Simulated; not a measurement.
# Molecular dynamics, with input and output: C4H3NS4 (part 1 of 5)

C4H3NS4 (disordered cell, 36 atoms in the cell), computed with DFT PBE-D3(BJ), scalar-relativistic, plane waves, PAW, no spin polarisation.

It belongs to a series of runs on one base structure; here: dynamics from the last frame of the run before. Figures and captions count atoms from 1; the log counts them from 0 in places.

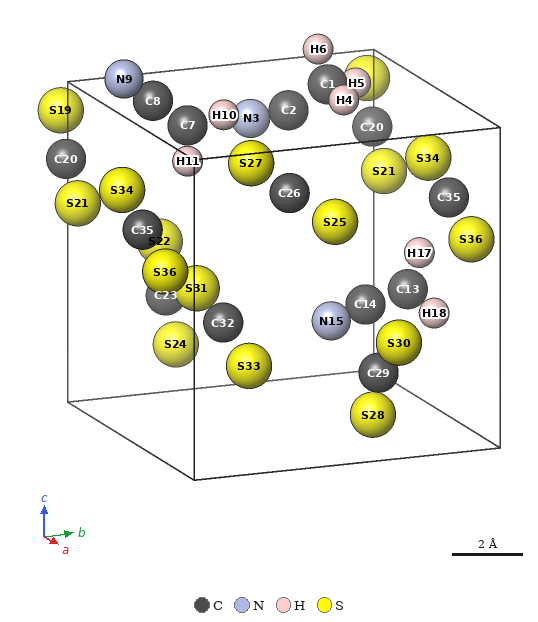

Fig. 1: The input geometry (spheres-only view of the cell of the calculation, seen slightly off an axis; atoms are numbered from 1 in the order of the input).

### Input
```yaml
crystal:
  lattice:
    - [9.51337, 0.0, 0.0]
    - [0.0, 9.51337, 0.0]
    - [0.0, 0.0, 9.51337]
  atoms:
    - { symbol: C, position: [0.2398713, 0.75068784, 0.97470401] }
    - { symbol: C, position: [0.1699088, 0.651308, 0.88673178] }
    - { symbol: "N", position: [0.11011707, 0.55233093, 0.85670774] }
    - { symbol: H, position: [0.34813428, 0.7580091, 0.95177669] }
    - { symbol: H, position: [0.19943454, 0.85855944, 0.95892957] }
    - { symbol: H, position: [0.22578376, 0.72482546, 1.08399773] }
    - { symbol: C, position: [0.3037003, 0.26644429, 0.91101339] }
    - { symbol: C, position: [0.32831798, 0.14318763, 1.00631475] }
    - { symbol: "N", position: [0.3285138, 0.04818952, 1.08405909] }
    - { symbol: H, position: [0.3664801, 0.35863224, 0.95001603] }
    - { symbol: H, position: [0.37606369, 0.23649201, 0.82002025] }
    - { symbol: H, position: [0.20307744, 0.31548658, 0.87751405] }
    - { symbol: C, position: [0.45191096, 0.92439319, 0.36957583] }
    - { symbol: C, position: [0.46907517, 0.77911089, 0.34069794] }
    - { symbol: "N", position: [0.47928311, 0.66291701, 0.30379765] }
    - { symbol: H, position: [0.35744898, 0.97292579, 0.33344955] }
    - { symbol: H, position: [0.46776976, 0.95554106, 0.48454666] }
    - { symbol: H, position: [0.54257163, 0.9729134, 0.31233794] }
    - { symbol: S, position: [0.92217502, 0.01010617, 0.89083379] }
    - { symbol: C, position: [1.0204611, -0.01326517, 0.76561085] }
    - { symbol: S, position: [1.14302449, -0.02564851, 0.6580078] }
    - { symbol: S, position: [0.01760841, 0.29385123, 0.47611015] }
    - { symbol: C, position: [0.03616422, 0.30578322, 0.31107794] }
    - { symbol: S, position: [0.02304192, 0.34402474, 0.15117842] }
    - { symbol: S, position: [0.71368121, 0.57877417, 0.67854299] }
    - { symbol: C, position: [0.66565359, 0.45014223, 0.76949233] }
    - { symbol: S, position: [0.65791776, 0.32775848, 0.8732142] }
    - { symbol: S, position: [0.75800853, 0.68387585, 0.07667397] }
    - { symbol: C, position: [0.81703477, 0.67790249, 0.22282972] }
    - { symbol: S, position: [0.92898916, 0.69815774, 0.34186791] }
    - { symbol: S, position: [0.41965579, 0.24827223, 0.43253814] }
    - { symbol: C, position: [0.54690158, 0.2823512, 0.35344809] }
    - { symbol: S, position: [0.66354501, 0.31834275, 0.24283333] }
    - { symbol: S, position: [0.48449315, 0.97794571, 0.78271733] }
    - { symbol: C, position: [0.61123477, 0.99261594, 0.68798527] }
    - { symbol: S, position: [0.7484558, 1.00958253, 0.58907874] }
basis:
  ecutwfc: 420.0
kpoints:
  mp_grid: { grid: [1, 1, 1] }
hamiltonian:
  xc: pbe
  dispersion: d3bj
scf:
  occupations: { method: fermi_dirac, width: 0.02 }
  lower_state_search: "off"
md:
  timestep: 0.5
  n_steps: 220
  ensemble: nvt_langevin
  temperature: 1000.0
  initial_velocities: maxwell_boltzmann
  seed: 618908
  friction: 0.02
```

Hardware: 1 thread of AMD EPYC (Zen 3), 16 GiB of memory available, shared host.

Command:
```bash
dft run input.yaml --threads 1 --pin off --max-ram 3072MiB --backend cpu --events-out ev --progress --plain --runs-dir out
```

### The program's output
```
Warning: md: disabling space-group detection — thermal motion breaks the input geometry's symmetry, so no spatial operation reduces the k-mesh or symmetrises the density; time reversal is kept, so that k and −k are solved as one point where they differ and the mesh holds both, and exact exchange and, on two spinor components, a DFT+U term hold to it where the run has them: on two components no moment then forms, and a state that bears one, which a typed moment (crystal.atoms[].spin; refused beside efield: under a hybrid functional) reaches, can lie lower, under hf by electronvolts; crystal.symmetry.detect: false (a key that needs symmetry detection or time reversal refuses this as the deck is read) with time_reversal: false beside it drops time reversal too
Engine: dft, x86_64-unknown-linux-gnu
Pseudopotentials: kind: paw
Pseudopotential: C, paw, valence charge 4, recommended cutoff 420 eV (normal), C.paw
Pseudopotential: N, paw, valence charge 5, recommended cutoff 420 eV (normal), N.paw
Pseudopotential: H, paw, valence charge 1, recommended cutoff 420 eV (normal), H.paw
Pseudopotential: S, paw, valence charge 6, recommended cutoff 420 eV (normal), S.paw
Functional definition: PBE
  parameter kappa = 0.804
  parameter beta = 0.06672455060314922
  exchange = pbe_x(kappa = kappa, mu = beta*pi^2/3)
  correlation = pbe_c(beta = beta)
Crystal: 36 atoms, lattice volume = 861.000 Å³
Basis set: ecut = 420 eV, 16831 PW (Γ), exchange–correlation on 128×128×128 points (8 copies of the dense FFT grid, shifted against one another)
Bands: 108, of which v1, the nominal top of the filled ones, is band 72 counted from 1 (71 counted from 0)
Symmetry: 1 space group operations
k-points: 1
Non-local potential: C, projectors of the file, l = 0: 2, l = 1: 2, l = 2: 1
Non-local potential: N, projectors of the file, l = 0: 2, l = 1: 2, l = 2: 1
Non-local potential: H, projectors of the file, l = 0: 2, l = 1: 1
Non-local potential: S, projectors of the file, l = 0: 2, l = 1: 2, l = 2: 2
PAW form: soft (Blöchl's): semilocal exchange-correlation on the pseudo side does not see the compensation charge
PAW one-centre angular grid: C, 110 points (default); XC on 64 Gauss nodes
PAW one-centre angular grid: N, 110 points (default); XC on 64 Gauss nodes
PAW one-centre angular grid: H, 110 points (default); XC on 64 Gauss nodes
PAW one-centre angular grid: S, 110 points (default); XC on 64 Gauss nodes
Initial density: superposition of atomic densities (neutral atoms: chi_scale 0, normalization atom), corrected by the library's trained network
Initial wavefunctions: pseudopotential atomic-orbital guess
Functional: x = pbe(κ = 0.804, μ = 0.2195149727645171), c = pbe(β = 0.06672455060314922)
SCF iter   1: F=—  HF=-15125.628264 eV  |F-HF|=—  |Δ(HF+E_count)|=         —  Δρ=3.09e-3  dr2=2.18e-1  ethr=1.77e-3  ⟨swp⟩=7.0  Hψ=520  notcnv=0  defer=8
preconditioner: auto → Resta (q_TF=auto, 2.025 Å⁻¹)  ε∞=2.7  [insulator: Δε(μ)=3.115 eV  Ē_g=11.639 eV  σ=0.020 eV  W_gap=1.00  n_scr=122 (ndim 8)  ℏωp=15.2 eV  f_vac=0.237  D(μ)=0.00/eV (n_scr^D=0)  ε∞_Penn≈2.7]
SCF iter   2: F=—  HF=-15125.567760 eV  |F-HF|=—  |Δ(HF+E_count)|=   6.05e-2  Δρ=1.82e-3  dr2=5.95e-2  ethr=1.51e-4  ⟨swp⟩=3.0  Hψ=174  notcnv=0  defer=27
SCF iter   3: F=—  HF=-15125.560062 eV  |F-HF|=—  |Δ(HF+E_count)|=   7.70e-3  Δρ=8.50e-4  dr2=1.86e-2  ethr=4.13e-5  ⟨swp⟩=3.0  Hψ=133  notcnv=0  defer=27
SCF iter   4: F=—  HF=-15125.558081 eV  |F-HF|=—  |Δ(HF+E_count)|=   1.98e-3  Δρ=4.67e-4  dr2=5.68e-3  ethr=1.29e-5  ⟨swp⟩=3.0  Hψ=136  notcnv=0  defer=27
SCF iter   5: F=—  HF=-15125.556955 eV  |F-HF|=—  |Δ(HF+E_count)|=   1.13e-3  Δρ=2.01e-4  dr2=8.60e-4  ethr=3.94e-6  ⟨swp⟩=2.0  Hψ=151  notcnv=0  defer=27
SCF iter   6: F=—  HF=-15125.556799 eV  |F-HF|=—  |Δ(HF+E_count)|=   1.57e-4  Δρ=7.67e-5  dr2=8.15e-5  ethr=5.97e-7  ⟨swp⟩=2.0  Hψ=120  notcnv=0  defer=27
SCF iter   7: F=—  HF=-15125.556941 eV  |F-HF|=—  |Δ(HF+E_count)|=   1.42e-4  Δρ=5.25e-5  dr2=3.97e-5  ethr=5.66e-8  ⟨swp⟩=2.0  Hψ=191  notcnv=0  defer=27
SCF iter   8: F=—  HF=-15125.556932 eV  |F-HF|=—  |Δ(HF+E_count)|=   8.94e-6  Δρ=1.32e-5  dr2=2.36e-6  ethr=2.76e-8  ⟨swp⟩=2.0  Hψ=151  notcnv=0  defer=27
SCF iter   9: F=—  HF=-15125.557607 eV  |F-HF|=—  |Δ(HF+E_count)|=   6.75e-4  Δρ=7.74e-6  dr2=8.21e-7  ethr=1.64e-9  ⟨swp⟩=2.0  Hψ=153  notcnv=0  defer=27
SCF iter  10: F=—  HF=-15125.557607 eV  |F-HF|=—  |Δ(HF+E_count)|=   2.31e-9  Δρ=3.44e-6  dr2=1.40e-7  ethr=5.70e-10  ⟨swp⟩=2.0  Hψ=152  notcnv=0  defer=27
SCF iter  11: F=-15125.557607 eV  HF=-15125.557607 eV  |F-HF|=4.75e-9  |Δ(HF+E_count)|=   1.83e-8  Δρ=1.12e-6  dr2=1.89e-8  ethr=2.50e-11  ⟨swp⟩=4.0  Hψ=327  notcnv=0
SCF 1 converged in 11 iterations: F = -15125.557607 eV  dr2 = 1.89e-8
  greatest PAW one-centre occupation: 0.884 electrons in one spin orbital (limit 2), on the S atom at site 30 (counted from 0), in its partial waves of l = 0
md step     0: t =     0.00 fs  T =   972.2 K  F+E_penalty+E_count = -15125.55760724 eV  E_kin = 4.524100 eV  (11 SCF iters)
Initial density: handed on by an earlier stage of this run
Initial wavefunctions: those handed on with the density
iter 1 solved again at ethr=2.91e-5 eV; its pass at ethr=3.10e-3 eV (dr2=4.19e-2 eV) is discarded
SCF iter   1: F=—  HF=-15125.595802 eV  |F-HF|=—  |Δ(HF+E_count)|=         —  Δρ=2.69e-3  dr2=4.55e-2  ethr=2.91e-5  ⟨swp⟩=6.0  Hψ=534  notcnv=0
preconditioner: auto → Resta (q_TF=auto, 2.025 Å⁻¹)  ε∞=2.7  [insulator: Δε(μ)=3.034 eV  Ē_g=11.605 eV  σ=0.020 eV  W_gap=1.00  n_scr=122 (ndim 8)  ℏωp=15.2 eV  f_vac=0.239  D(μ)=0.00/eV (n_scr^D=0)  ε∞_Penn≈2.7]
SCF iter   2: F=—  HF=-15125.585996 eV  |F-HF|=—  |Δ(HF+E_count)|=   9.81e-3  Δρ=1.17e-3  dr2=7.08e-3  ethr=2.91e-5  ⟨swp⟩=3.0  Hψ=218  notcnv=0
SCF iter   3: F=—  HF=-15125.585296 eV  |F-HF|=—  |Δ(HF+E_count)|=   7.01e-4  Δρ=6.04e-4  dr2=2.36e-3  ethr=4.91e-6  ⟨swp⟩=2.0  Hψ=201  notcnv=0
SCF iter   4: F=—  HF=-15125.584993 eV  |F-HF|=—  |Δ(HF+E_count)|=   3.02e-4  Δρ=1.86e-4  dr2=2.03e-4  ethr=1.64e-6  ⟨swp⟩=2.0  Hψ=168  notcnv=0
SCF iter   5: F=—  HF=-15125.584995 eV  |F-HF|=—  |Δ(HF+E_count)|=   1.55e-6  Δρ=4.90e-5  dr2=2.87e-5  ethr=1.41e-7  ⟨swp⟩=2.0  Hψ=166  notcnv=0
SCF iter   6: F=—  HF=-15125.585774 eV  |F-HF|=—  |Δ(HF+E_count)|=   7.79e-4  Δρ=1.48e-5  dr2=2.88e-6  ethr=1.99e-8  ⟨swp⟩=2.0  Hψ=151  notcnv=0
SCF iter   7: F=—  HF=-15125.585775 eV  |F-HF|=—  |Δ(HF+E_count)|=   9.67e-7  Δρ=6.72e-6  dr2=7.26e-7  ethr=2.00e-9  ⟨swp⟩=2.0  Hψ=158  notcnv=0
SCF iter   8: F=—  HF=-15125.585775 eV  |F-HF|=—  |Δ(HF+E_count)|=   8.81e-8  Δρ=3.44e-6  dr2=1.76e-7  ethr=5.04e-10  ⟨swp⟩=2.0  Hψ=178  notcnv=0
SCF iter   9: F=-15125.585775 eV  HF=-15125.585775 eV  |F-HF|=4.11e-9  |Δ(HF+E_count)|=   1.59e-8  Δρ=9.83e-7  dr2=1.63e-8  ethr=2.50e-11  ⟨swp⟩=3.0  Hψ=422  notcnv=0
SCF 2 converged in 9 iterations: F = -15125.585775 eV  dr2 = 1.63e-8
  greatest PAW one-centre occupation: 0.883 electrons in one spin orbital (limit 2), on the S atom at site 30 (counted from 0), in its partial waves of l = 0
[...]
md step     1: t =     0.50 fs  T =   960.8 K  F+E_penalty+E_count = -15125.58577549 eV  E_kin = 4.471031 eV  (9 SCF iters, 3 dispersion substeps)
[... from here on the SCF iterations and repeated set-up lines of each step are left out, up to the last step ...]
md step     2: t =     1.00 fs  T =   965.9 K  F+E_penalty+E_count = -15125.54812855 eV  E_kin = 4.494910 eV  (9 SCF iters, 3 dispersion substeps)
md step     3: t =     1.50 fs  T =   955.8 K  F+E_penalty+E_count = -15125.43539628 eV  E_kin = 4.447811 eV  (9 SCF iters, 3 dispersion substeps)
md step     4: t =     2.00 fs  T =   921.2 K  F+E_penalty+E_count = -15125.27387000 eV  E_kin = 4.286547 eV  (9 SCF iters, 3 dispersion substeps)
md step     5: t =     2.50 fs  T =   868.0 K  F+E_penalty+E_count = -15125.12878814 eV  E_kin = 4.038983 eV  (7 SCF iters, 3 dispersion substeps)
md step     6: t =     3.00 fs  T =   839.2 K  F+E_penalty+E_count = -15125.04324367 eV  E_kin = 3.905091 eV  (7 SCF iters, 3 dispersion substeps)
md step     7: t =     3.50 fs  T =   808.9 K  F+E_penalty+E_count = -15125.04084661 eV  E_kin = 3.763928 eV  (7 SCF iters, 3 dispersion substeps)
md step     8: t =     4.00 fs  T =   852.8 K  F+E_penalty+E_count = -15125.11860496 eV  E_kin = 3.968611 eV  (7 SCF iters, 3 dispersion substeps)
md step     9: t =     4.50 fs  T =   905.4 K  F+E_penalty+E_count = -15125.24657562 eV  E_kin = 4.213039 eV  (7 SCF iters, 3 dispersion substeps)
md step    10: t =     5.00 fs  T =   921.4 K  F+E_penalty+E_count = -15125.38878898 eV  E_kin = 4.287621 eV  (9 SCF iters, 3 dispersion substeps)
md step    11: t =     5.50 fs  T =   948.6 K  F+E_penalty+E_count = -15125.51834686 eV  E_kin = 4.413971 eV  (7 SCF iters, 3 dispersion substeps)
md step    12: t =     6.00 fs  T =   987.8 K  F+E_penalty+E_count = -15125.61163367 eV  E_kin = 4.596575 eV  (7 SCF iters, 3 dispersion substeps)
md step    13: t =     6.50 fs  T =  1014.4 K  F+E_penalty+E_count = -15125.63791015 eV  E_kin = 4.720299 eV  (7 SCF iters, 3 dispersion substeps)
md step    14: t =     7.00 fs  T =  1029.2 K  F+E_penalty+E_count = -15125.57947173 eV  E_kin = 4.789149 eV  (7 SCF iters, 3 dispersion substeps)
md step    15: t =     7.50 fs  T =   983.7 K  F+E_penalty+E_count = -15125.44780855 eV  E_kin = 4.577523 eV  (7 SCF iters, 3 dispersion substeps)
md step    16: t =     8.00 fs  T =   959.6 K  F+E_penalty+E_count = -15125.29111380 eV  E_kin = 4.465398 eV  (7 SCF iters, 3 dispersion substeps)
md step    17: t =     8.50 fs  T =   914.4 K  F+E_penalty+E_count = -15125.14052185 eV  E_kin = 4.255102 eV  (7 SCF iters, 3 dispersion substeps)
md step    18: t =     9.00 fs  T =   923.6 K  F+E_penalty+E_count = -15125.00130815 eV  E_kin = 4.297843 eV  (7 SCF iters, 3 dispersion substeps)
md step    19: t =     9.50 fs  T =   906.6 K  F+E_penalty+E_count = -15124.88752170 eV  E_kin = 4.218887 eV  (7 SCF iters, 3 dispersion substeps)
md step    20: t =    10.00 fs  T =   903.4 K  F+E_penalty+E_count = -15124.81564437 eV  E_kin = 4.203987 eV  (10 SCF iters, 3 dispersion substeps)
md step    21: t =    10.50 fs  T =   909.2 K  F+E_penalty+E_count = -15124.76341606 eV  E_kin = 4.230636 eV  (7 SCF iters, 3 dispersion substeps)
md step    22: t =    11.00 fs  T =   880.0 K  F+E_penalty+E_count = -15124.72752130 eV  E_kin = 4.095057 eV  (7 SCF iters, 3 dispersion substeps)
md step    23: t =    11.50 fs  T =   876.2 K  F+E_penalty+E_count = -15124.71362049 eV  E_kin = 4.077474 eV  (7 SCF iters, 3 dispersion substeps)
md step    24: t =    12.00 fs  T =   886.2 K  F+E_penalty+E_count = -15124.70053539 eV  E_kin = 4.123822 eV  (7 SCF iters, 3 dispersion substeps)
md step    25: t =    12.50 fs  T =   900.3 K  F+E_penalty+E_count = -15124.69120517 eV  E_kin = 4.189607 eV  (7 SCF iters, 3 dispersion substeps)
md step    26: t =    13.00 fs  T =   905.4 K  F+E_penalty+E_count = -15124.69155007 eV  E_kin = 4.213264 eV  (7 SCF iters, 3 dispersion substeps)
md step    27: t =    13.50 fs  T =   901.6 K  F+E_penalty+E_count = -15124.67967889 eV  E_kin = 4.195372 eV  (7 SCF iters, 3 dispersion substeps)
md step    28: t =    14.00 fs  T =   924.7 K  F+E_penalty+E_count = -15124.65688299 eV  E_kin = 4.302877 eV  (7 SCF iters, 3 dispersion substeps)
md step    29: t =    14.50 fs  T =   921.1 K  F+E_penalty+E_count = -15124.63786372 eV  E_kin = 4.286180 eV  (7 SCF iters, 3 dispersion substeps)
md step    30: t =    15.00 fs  T =   931.2 K  F+E_penalty+E_count = -15124.62945109 eV  E_kin = 4.333057 eV  (9 SCF iters, 3 dispersion substeps)
md step    31: t =    15.50 fs  T =   980.2 K  F+E_penalty+E_count = -15124.63249882 eV  E_kin = 4.561086 eV  (7 SCF iters, 3 dispersion substeps)
md step    32: t =    16.00 fs  T =   965.5 K  F+E_penalty+E_count = -15124.63500593 eV  E_kin = 4.492869 eV  (7 SCF iters, 3 dispersion substeps)
md step    33: t =    16.50 fs  T =   962.2 K  F+E_penalty+E_count = -15124.63685999 eV  E_kin = 4.477281 eV  (7 SCF iters, 3 dispersion substeps)
md step    34: t =    17.00 fs  T =   976.3 K  F+E_penalty+E_count = -15124.63167954 eV  E_kin = 4.543216 eV  (6 SCF iters, 3 dispersion substeps)
md step    35: t =    17.50 fs  T =   959.5 K  F+E_penalty+E_count = -15124.61231462 eV  E_kin = 4.465095 eV  (7 SCF iters, 3 dispersion substeps)
md step    36: t =    18.00 fs  T =   919.4 K  F+E_penalty+E_count = -15124.58976464 eV  E_kin = 4.278321 eV  (7 SCF iters, 3 dispersion substeps)
md step    37: t =    18.50 fs  T =   916.8 K  F+E_penalty+E_count = -15124.57148423 eV  E_kin = 4.266304 eV  (7 SCF iters, 3 dispersion substeps)
md step    38: t =    19.00 fs  T =   957.2 K  F+E_penalty+E_count = -15124.55096153 eV  E_kin = 4.454347 eV  (7 SCF iters, 3 dispersion substeps)
md step    39: t =    19.50 fs  T =   918.7 K  F+E_penalty+E_count = -15124.53651766 eV  E_kin = 4.275065 eV  (7 SCF iters, 3 dispersion substeps)
md step    40: t =    20.00 fs  T =   990.9 K  F+E_penalty+E_count = -15124.53090065 eV  E_kin = 4.611058 eV  (10 SCF iters, 3 dispersion substeps)
md step    41: t =    20.50 fs  T =  1028.0 K  F+E_penalty+E_count = -15124.52768543 eV  E_kin = 4.783498 eV  (7 SCF iters, 3 dispersion substeps)
md step    42: t =    21.00 fs  T =   975.5 K  F+E_penalty+E_count = -15124.54891298 eV  E_kin = 4.539438 eV  (7 SCF iters, 3 dispersion substeps)
md step    43: t =    21.50 fs  T =   984.4 K  F+E_penalty+E_count = -15124.59623379 eV  E_kin = 4.580838 eV  (7 SCF iters, 3 dispersion substeps)
md step    44: t =    22.00 fs  T =  1009.7 K  F+E_penalty+E_count = -15124.63712407 eV  E_kin = 4.698653 eV  (7 SCF iters, 3 dispersion substeps)
md step    45: t =    22.50 fs  T =  1058.0 K  F+E_penalty+E_count = -15124.64567545 eV  E_kin = 4.923431 eV  (7 SCF iters, 3 dispersion substeps)
md step    46: t =    23.00 fs  T =  1066.8 K  F+E_penalty+E_count = -15124.62873291 eV  E_kin = 4.963987 eV  (7 SCF iters, 3 dispersion substeps)
md step    47: t =    23.50 fs  T =  1031.0 K  F+E_penalty+E_count = -15124.57935066 eV  E_kin = 4.797712 eV  (7 SCF iters, 3 dispersion substeps)
md step    48: t =    24.00 fs  T =  1036.2 K  F+E_penalty+E_count = -15124.49647957 eV  E_kin = 4.821768 eV  (7 SCF iters, 3 dispersion substeps)
md step    49: t =    24.50 fs  T =  1010.1 K  F+E_penalty+E_count = -15124.40647503 eV  E_kin = 4.700358 eV  (7 SCF iters, 3 dispersion substeps)
md step    50: t =    25.00 fs  T =   973.5 K  F+E_penalty+E_count = -15124.33355032 eV  E_kin = 4.530162 eV  (9 SCF iters, 3 dispersion substeps)
md step    51: t =    25.50 fs  T =  1008.3 K  F+E_penalty+E_count = -15124.31317992 eV  E_kin = 4.691871 eV  (7 SCF iters, 3 dispersion substeps)
md step    52: t =    26.00 fs  T =   997.2 K  F+E_penalty+E_count = -15124.35077723 eV  E_kin = 4.640275 eV  (6 SCF iters, 3 dispersion substeps)
md step    53: t =    26.50 fs  T =  1022.9 K  F+E_penalty+E_count = -15124.44456024 eV  E_kin = 4.759779 eV  (7 SCF iters, 3 dispersion substeps)
md step    54: t =    27.00 fs  T =  1069.1 K  F+E_penalty+E_count = -15124.58758052 eV  E_kin = 4.974767 eV  (7 SCF iters, 3 dispersion substeps)
md step    55: t =    27.50 fs  T =  1054.9 K  F+E_penalty+E_count = -15124.73808546 eV  E_kin = 4.908983 eV  (7 SCF iters, 3 dispersion substeps)
md step    56: t =    28.00 fs  T =  1085.6 K  F+E_penalty+E_count = -15124.88038373 eV  E_kin = 5.051539 eV  (7 SCF iters, 3 dispersion substeps)
md step    57: t =    28.50 fs  T =  1160.1 K  F+E_penalty+E_count = -15125.00598822 eV  E_kin = 5.398479 eV  (7 SCF iters, 3 dispersion substeps)
md step    58: t =    29.00 fs  T =  1131.4 K  F+E_penalty+E_count = -15125.07585776 eV  E_kin = 5.264590 eV  (7 SCF iters, 3 dispersion substeps)
md step    59: t =    29.50 fs  T =  1136.5 K  F+E_penalty+E_count = -15125.07550316 eV  E_kin = 5.288484 eV  (7 SCF iters, 3 dispersion substeps)
md step    60: t =    30.00 fs  T =  1066.6 K  F+E_penalty+E_count = -15125.00967851 eV  E_kin = 4.963303 eV  (10 SCF iters, 3 dispersion substeps)
md step    61: t =    30.50 fs  T =  1045.3 K  F+E_penalty+E_count = -15124.88759555 eV  E_kin = 4.864048 eV  (7 SCF iters, 3 dispersion substeps)
md step    62: t =    31.00 fs  T =  1017.6 K  F+E_penalty+E_count = -15124.74747669 eV  E_kin = 4.735340 eV  (6 SCF iters, 3 dispersion substeps)
md step    63: t =    31.50 fs  T =  1019.4 K  F+E_penalty+E_count = -15124.62579745 eV  E_kin = 4.743584 eV  (7 SCF iters, 3 dispersion substeps)
md step    64: t =    32.00 fs  T =   996.6 K  F+E_penalty+E_count = -15124.55934793 eV  E_kin = 4.637709 eV  (7 SCF iters, 3 dispersion substeps)
automatic band count: iteration 1 solves 85 bands in place of 108: the levels show a gap, and the empty bands left out lie too high to hold charge; the band table lists the bands solved (type scf.n_extra_bands for more)
preconditioner: auto → Resta (q_TF=auto, 2.025 Å⁻¹)  ε∞=3.6  [insulator: Δε(μ)=2.833 eV  Ē_g=9.403 eV  σ=0.020 eV  W_gap=1.00  n_scr=122 (ndim 8)  ℏωp=15.2 eV  f_vac=0.244  D(μ)=0.00/eV (n_scr^D=0)  ε∞_Penn≈3.6]
md step    65: t =    32.50 fs  T =   989.3 K  F+E_penalty+E_count = -15124.58323426 eV  E_kin = 4.603365 eV  (7 SCF iters, 3 dispersion substeps)
```

The PBE-D3(BJ) dynamics run behind this (36 atoms in its input) needed 18 min of wall time on one thread of AMD EPYC 7R43 (Zen 3). The machine was shared, and the program was a development build.
